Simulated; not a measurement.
# 67P₂O₅–33MgO (mol %) glass: distribution of bond angles

A 67P₂O₅–33MgO (mol %) glass at 2.58 g/cm³. 80 atoms were melted at 4000 K with the pair potential of Pedone and co-workers (2006) and cooled to 300 K at 25 K/ps. After that the atoms were relaxed with PBE in the fixed cell. The density was set from the start.

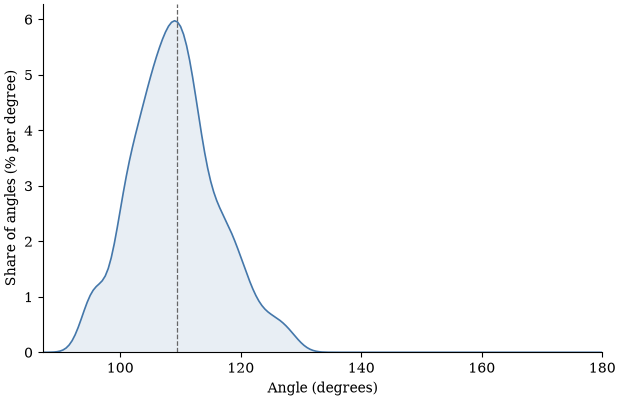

The O–P–O angles average 109.1° with a standard deviation of 7.0°; every P atom has four neighbours, and a regular tetrahedron has 109.5° (dashed). The curve is smoothed by 2°.

Unless a measurement is named, the values are calculated.

The run (relaxation of atoms, PBE, MgP4O11, 80 atoms, k-mesh 1×1×1, cutoff 420 eV) took 13 min on 4 threads of Arm Neoverse N1, shared host.
